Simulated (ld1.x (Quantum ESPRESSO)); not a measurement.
# Pseudopotential generation for selenium: PAW, PBEsol, part 2 of 2

Do these settings give a usable potential? It is generated, then checked for transferability, scattering, ghosts and hardness.

ld1.x (Quantum ESPRESSO) 7.5; PBEsol, scalar-relativistic. Earlier steps stand in the parts before.

### Step 3. Testing the new file in other configurations

File Se.test.in:

```
 &input
   title='Se', zed=34., rel=1, dft='PBESOL', iswitch=2,
   config='[Ar] 3d10 4s2 4p4'
 /
 &test
   file_pseudo='Se.UPF', nconf=8,
   configts(1)='3s2 3p6 3d10 4s2 4p4',
   configts(2)='3s2 3p6 3d10 4s2 4p3',
   configts(3)='3s2 3p6 3d10 4s2 4p2',
   configts(4)='3s2 3p6 3d10 4s2 4p1',
   configts(5)='3s2 3p6 3d9 4s2 4p4',
   configts(6)='3s2 3p6 3d10 4s2 4p4.3',
   configts(7)='3s2 3p6 3d10 4s1 4p4',
   configts(8)='3s2 3p5 3d10 4s2 4p4'
 /
```

The run is started by

```console
ld1.x < Se.test.in > Se.test.out
```

Se.test.out, the pseudopotential blocks:

```text
     ---------------------- Testing the pseudopotential ----------------------

     Se
     scalar relativistic calculation

     atomic number is 34.00   valence charge is 24.00
     dft =SLA  PW   PSX  PSC   lsd =0 sic =0 latt =0  beta=0.20 tr2=1.0E-14
     mesh =1211 r(mesh) =  99.34906 xmin = -7.00 dx = 0.01250

     n l     nl             e AE (Ry)        e PS (Ry)    De AE-PS (Ry)
     1 0     3S   1( 2.00)      -15.66185      -15.66174       -0.00011
     2 1     3P   1( 6.00)      -11.22730      -11.22718       -0.00012
     3 2     3D   1(10.00)       -3.90422       -3.90422       -0.00001
     2 0     4S   1( 2.00)       -1.27091       -1.27088       -0.00003
     3 1     4P   1( 4.00)       -0.47848       -0.47844       -0.00005

     eps = 6.9E-15  iter =  8

     Etot =   -4856.606378 Ry,   -2428.303189 Ha,  -66077.495998 eV
     Etotps =  -852.996087 Ry,    -426.498043 Ha,  -11605.602992 eV

     Ekin =     815.859571 Ry,     407.929786 Ha,   11100.334956 eV
     Encl =   -2117.536893 Ry,   -1058.768446 Ha,  -28810.557137 eV
     Ehrt =     620.912925 Ry,     310.456463 Ha,    8447.950718 eV
     Ecxc =    -172.231691 Ry,     -86.115845 Ha,   -2343.331528 eV

     ---------------------- End of pseudopotential test ----------------------

     ---------------------- Testing the pseudopotential ----------------------

     Se
     scalar relativistic calculation

     atomic number is 34.00   valence charge is 24.00
     dft =SLA  PW   PSX  PSC   lsd =0 sic =0 latt =0  beta=0.20 tr2=1.0E-14
     mesh =1211 r(mesh) =  99.34906 xmin = -7.00 dx = 0.01250

     n l     nl             e AE (Ry)        e PS (Ry)    De AE-PS (Ry)
     1 0     3S   1( 2.00)      -16.43437      -16.43417       -0.00019
     2 1     3P   1( 6.00)      -11.99967      -11.99957       -0.00011
     3 2     3D   1(10.00)       -4.67523       -4.67521       -0.00002
     2 0     4S   1( 2.00)       -1.97535       -1.97529       -0.00006
     3 1     4P   1( 3.00)       -1.13318       -1.13310       -0.00008

     eps = 9.0E-15  iter = 13

     Etot =   -4855.808946 Ry,   -2427.904473 Ha,  -66066.646386 eV
     Etotps =  -852.198582 Ry,    -426.099291 Ha,  -11594.752385 eV
     dEtot_ae =       0.797432 Ry
     dEtot_ps =       0.797505 Ry,   Delta E=      -0.000073 Ry

     Ekin =     815.063795 Ry,     407.531897 Ha,   11089.507867 eV
     Encl =   -2098.767315 Ry,   -1049.383658 Ha,  -28555.184030 eV
     Ehrt =     603.147741 Ry,     301.573871 Ha,    8206.243072 eV
     Ecxc =    -171.642802 Ry,     -85.821401 Ha,   -2335.319295 eV

     ---------------------- End of pseudopotential test ----------------------

     ---------------------- Testing the pseudopotential ----------------------

     Se
     scalar relativistic calculation

     atomic number is 34.00   valence charge is 24.00
     dft =SLA  PW   PSX  PSC   lsd =0 sic =0 latt =0  beta=0.20 tr2=1.0E-14
     mesh =1211 r(mesh) =  99.34906 xmin = -7.00 dx = 0.01250

     n l     nl             e AE (Ry)        e PS (Ry)    De AE-PS (Ry)
     1 0     3S   1( 2.00)      -17.33509      -17.33476       -0.00033
     2 1     3P   1( 6.00)      -12.90001      -12.89998       -0.00004
     3 2     3D   1(10.00)       -5.57281       -5.57278       -0.00002
     2 0     4S   1( 2.00)       -2.76859       -2.76848       -0.00011
     3 1     4P   1( 2.00)       -1.87353       -1.87338       -0.00014

     eps = 9.6E-15  iter = 16

     Etot =   -4854.311980 Ry,   -2427.155990 Ha,  -66046.279128 eV
     Etotps =  -850.701477 Ry,    -425.350739 Ha,  -11574.383239 eV
     dEtot_ae =       2.294398 Ry
     dEtot_ps =       2.294610 Ry,   Delta E=      -0.000212 Ry

     Ekin =     813.533298 Ry,     406.766649 Ha,   11068.684397 eV
     Encl =   -2076.601074 Ry,   -1038.300537 Ha,  -28253.596948 eV
     Ehrt =     583.322049 Ry,     291.661025 Ha,    7936.500792 eV
     Ecxc =    -170.955751 Ry,     -85.477875 Ha,   -2325.971480 eV

     ---------------------- End of pseudopotential test ----------------------

     ---------------------- Testing the pseudopotential ----------------------

     Se
     scalar relativistic calculation

     atomic number is 34.00   valence charge is 24.00
     dft =SLA  PW   PSX  PSC   lsd =0 sic =0 latt =0  beta=0.20 tr2=1.0E-14
     mesh =1211 r(mesh) =  99.34906 xmin = -7.00 dx = 0.01250

     n l     nl             e AE (Ry)        e PS (Ry)    De AE-PS (Ry)
     1 0     3S   1( 2.00)      -18.34214      -18.34158       -0.00057
     2 1     3P   1( 6.00)      -13.90639      -13.90646        0.00007
     3 2     3D   1(10.00)       -6.57481       -6.57479       -0.00002
     2 0     4S   1( 2.00)       -3.62854       -3.62836       -0.00018
     3 1     4P   1( 1.00)       -2.67908       -2.67882       -0.00026

     eps = 6.4E-15  iter = 14

     Etot =   -4852.040763 Ry,   -2426.020381 Ha,  -66015.377641 eV
     Etotps =  -848.430076 Ry,    -424.215038 Ha,  -11543.479256 eV
     dEtot_ae =       4.565615 Ry
     dEtot_ps =       4.566010 Ry,   Delta E=      -0.000395 Ry

     Ekin =     811.188811 Ry,     405.594406 Ha,   11036.786031 eV
     Encl =   -2051.503055 Ry,   -1025.751527 Ha,  -27912.121004 eV
     Ehrt =     562.089875 Ry,     281.044938 Ha,    7647.622353 eV
     Ecxc =    -170.205708 Ry,     -85.102854 Ha,   -2315.766636 eV

     ---------------------- End of pseudopotential test ----------------------

     ---------------------- Testing the pseudopotential ----------------------

     Se
     scalar relativistic calculation

     atomic number is 34.00   valence charge is 24.00
     dft =SLA  PW   PSX  PSC   lsd =0 sic =0 latt =0  beta=0.20 tr2=1.0E-14
     mesh =1211 r(mesh) =  99.34906 xmin = -7.00 dx = 0.01250

     n l     nl             e AE (Ry)        e PS (Ry)    De AE-PS (Ry)
     1 0     3S   1( 2.00)      -17.36070      -17.35870       -0.00200
     2 1     3P   1( 6.00)      -12.90876      -12.90581       -0.00294
     3 2     3D   1( 9.00)       -5.56116       -5.55800       -0.00315
     2 0     4S   1( 2.00)       -2.17689       -2.17683       -0.00007
     3 1     4P   1( 4.00)       -1.26855       -1.26847       -0.00008

     eps = 5.7E-15  iter = 24

     Etot =   -4851.896025 Ry,   -2425.948012 Ha,  -66013.408376 eV
     Etotps =  -848.286171 Ry,    -424.143086 Ha,  -11541.521327 eV
     dEtot_ae =       4.710353 Ry
     dEtot_ps =       4.709915 Ry,   Delta E=       0.000438 Ry

     Ekin =     812.897000 Ry,     406.448500 Ha,   11060.027126 eV
     Encl =   -2076.999390 Ry,   -1038.499695 Ha,  -28259.016320 eV
     Ehrt =     586.197313 Ry,     293.098657 Ha,    7975.620753 eV
     Ecxc =    -170.381095 Ry,     -85.190547 Ha,   -2318.152886 eV

     ---------------------- End of pseudopotential test ----------------------

     ---------------------- Testing the pseudopotential ----------------------

     Se
     scalar relativistic calculation

     atomic number is 34.00   valence charge is 24.00
     dft =SLA  PW   PSX  PSC   lsd =0 sic =0 latt =0  beta=0.20 tr2=1.0E-14
     mesh =1211 r(mesh) =  99.34906 xmin = -7.00 dx = 0.01250

     n l     nl             e AE (Ry)        e PS (Ry)    De AE-PS (Ry)
     1 0     3S   1( 2.00)      -15.46074      -15.46066       -0.00009
     2 1     3P   1( 6.00)      -11.02621      -11.02609       -0.00012
     3 2     3D   1(10.00)       -3.70330       -3.70330        0.00000
     2 0     4S   1( 2.00)       -1.08238       -1.08236       -0.00002
     3 1     4P   1( 4.30)       -0.30363       -0.30359       -0.00004

     eps = 6.3E-15  iter = 10

     Etot =   -4856.723386 Ry,   -2428.361693 Ha,  -66079.087967 eV
     Etotps =  -853.113098 Ry,    -426.556549 Ha,  -11607.195013 eV
     dEtot_ae =      -0.117008 Ry
     dEtot_ps =      -0.117011 Ry,   Delta E=       0.000004 Ry

     Ekin =     815.970481 Ry,     407.985241 Ha,   11101.843962 eV
     Encl =   -2122.381889 Ry,   -1061.190944 Ha,  -28876.476669 eV
     Ehrt =     625.680140 Ry,     312.840070 Ha,    8512.811974 eV
     Ecxc =    -172.381830 Ry,     -86.190915 Ha,   -2345.374280 eV

     ---------------------- End of pseudopotential test ----------------------

     ---------------------- Testing the pseudopotential ----------------------

     Se
     scalar relativistic calculation

     atomic number is 34.00   valence charge is 24.00
     dft =SLA  PW   PSX  PSC   lsd =0 sic =0 latt =0  beta=0.20 tr2=1.0E-14
     mesh =1211 r(mesh) =  99.34906 xmin = -7.00 dx = 0.01250

     n l     nl             e AE (Ry)        e PS (Ry)    De AE-PS (Ry)
     1 0     3S   1( 2.00)      -16.55557      -16.55542       -0.00015
     2 1     3P   1( 6.00)      -12.12021      -12.12010       -0.00011
     3 2     3D   1(10.00)       -4.79305       -4.79304       -0.00000
     2 0     4S   1( 1.00)       -2.03801       -2.03796       -0.00005
     3 1     4P   1( 4.00)       -1.18343       -1.18335       -0.00008

     eps = 5.6E-15  iter = 12

     Etot =   -4854.960559 Ry,   -2427.480279 Ha,  -66055.103489 eV
     Etotps =  -851.350135 Ry,    -425.675067 Ha,  -11583.208673 eV
     dEtot_ae =       1.645819 Ry
     dEtot_ps =       1.645952 Ry,   Delta E=      -0.000133 Ry

     Ekin =     814.128441 Ry,     407.064221 Ha,   11076.781736 eV
     Encl =   -2094.652874 Ry,   -1047.326437 Ha,  -28499.204207 eV
     Ehrt =     600.695306 Ry,     300.347653 Ha,    8172.875994 eV
     Ecxc =    -171.521008 Ry,     -85.760504 Ha,   -2333.662196 eV

     ---------------------- End of pseudopotential test ----------------------

     ---------------------- Testing the pseudopotential ----------------------

     Se
     scalar relativistic calculation

     atomic number is 34.00   valence charge is 24.00
     dft =SLA  PW   PSX  PSC   lsd =0 sic =0 latt =0  beta=0.20 tr2=1.0E-14
     mesh =1211 r(mesh) =  99.34906 xmin = -7.00 dx = 0.01250

     n l     nl             e AE (Ry)        e PS (Ry)    De AE-PS (Ry)
     1 0     3S   1( 2.00)      -17.39525      -17.39420       -0.00104
     2 1     3P   1( 5.00)      -12.94500      -12.94331       -0.00169
     3 2     3D   1(10.00)       -5.57970       -5.57725       -0.00246
     2 0     4S   1( 2.00)       -2.18074       -2.18064       -0.00010
     3 1     4P   1( 4.00)       -1.27027       -1.27027       -0.00000

     eps = 8.6E-15  iter = 22

     Etot =   -4844.543658 Ry,   -2422.271829 Ha,  -65913.374330 eV
     Etotps =  -840.929216 Ry,    -420.464608 Ha,  -11441.424847 eV
     dEtot_ae =      12.062720 Ry
     dEtot_ps =      12.066871 Ry,   Delta E=      -0.004151 Ry

     Ekin =     802.564029 Ry,     401.282015 Ha,   10919.439895 eV
     Encl =   -2059.149072 Ry,   -1029.574536 Ha,  -28016.150370 eV
     Ehrt =     585.676772 Ry,     292.838386 Ha,    7968.538431 eV
     Ecxc =    -170.020945 Ry,     -85.010473 Ha,   -2313.252804 eV

     ---------------------- End of pseudopotential test ----------------------
```

The tests as a table, with energies relative to 3s2 3p6 3d10 4s2 4p4.

```tsv
valence configuration	charge	ΔE all-electron (eV)	error AE − PS (meV)
3s2 3p6 3d10 4s2 4p3	+1	10.850	-1.0
3s2 3p6 3d10 4s2 4p2	+2	31.217	-2.9
3s2 3p6 3d10 4s2 4p1	+3	62.118	-5.4
3s2 3p6 3d9 4s2 4p4	+1	64.088	+6.0
3s2 3p6 3d10 4s2 4p4.3	-0.3	-1.592	+0.1
3s2 3p6 3d10 4s1 4p4	+1	22.393	-1.8
3s2 3p5 3d10 4s2 4p4	+1	164.122	-56
```

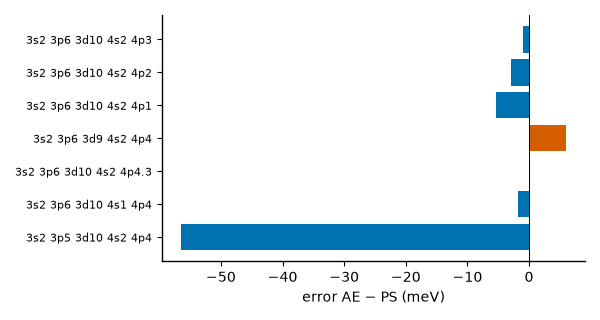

Error of the potential in each test configuration.

### Step 4. Scattering by logarithmic derivatives

Taken from the files of the generation run. The phase is arctan(r·u′/u) with u = r·R, unwrapped, with energies in Ry. A pole is an energy at which the radial function vanishes at the test radius. The pseudo phase is shifted by a multiple of π to meet the all-electron one at the reference energy. Levels narrower than the energy grid can be missing from the poles. Left out: p, where the overlap operator is not positive , so their phases aren't trusted. The last column is the largest difference on the grid between −1 and +1 Ry.

| channel | radius (bohr) | reference (Ry) | poles AE | poles PS | window around the reference with phases within 0.05 rad (Ry) | largest difference near zero (rad) |
| --- | --- | --- | --- | --- | --- | --- |
| s | 1.06 | -1.27 | -14.30 | -14.30 | the whole range | 0.000 |
| d | 1.06 | -3.90 | -2.01 | -2.01 | the whole range | 0.001 |

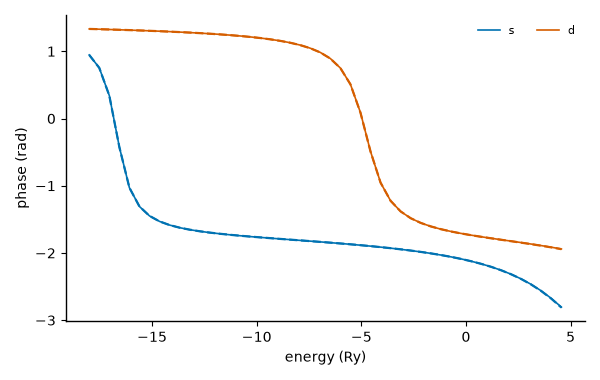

All-electron (solid) and pseudo (dashed) phases against energy.

### Step 5. Cutoff and ghost test in a Bessel basis

This step uses the generator's waves and projectors in a separate script. Basis: spherical Bessel functions vanishing at 20 bohr, q² up to the cutoff; potential fixed at the reference.

No cutoffs are read. The overlap operator is not positive in p (lowest eigenvalue -0.209), so the test is not defined there. The ghost test is not conclusive.

### Step 6. Outcome

This closing draws on all 2 parts.

| quantity | value |
| --- | --- |
| cutoffs | not determined |
| bound ghosts | not determined |
| largest test error (AE − PS) | -56 meV, for 3s2 3p5 3d10 4s2 4p4 |
| largest phase difference near zero energy, channels read | 0.001 rad |
| lowest eigenvalue of the overlap (Bessel basis) | -0.209 (p) |

In words: The overlap operator is not positive definite in p, so a plane-wave run would break down once the basis is large enough. The worst unpolarised test, 3s2 3p5 3d10 4s2 4p4, is off by 56 meV on 164.1 eV; by total energies transferability rates as fair. That test lies far up in energy; among those under 40 eV, nearer to bonding, the largest error is 2.9 meV. No cutoffs are read. Ghosts could not be judged. Near zero energy the phases of the channels with partial waves that could be evaluated agree within 0.001 rad.

The calculation behind this took 1.8 s of wall time on one thread of Arm Neoverse V2. The machine was shared, so the time is rough.
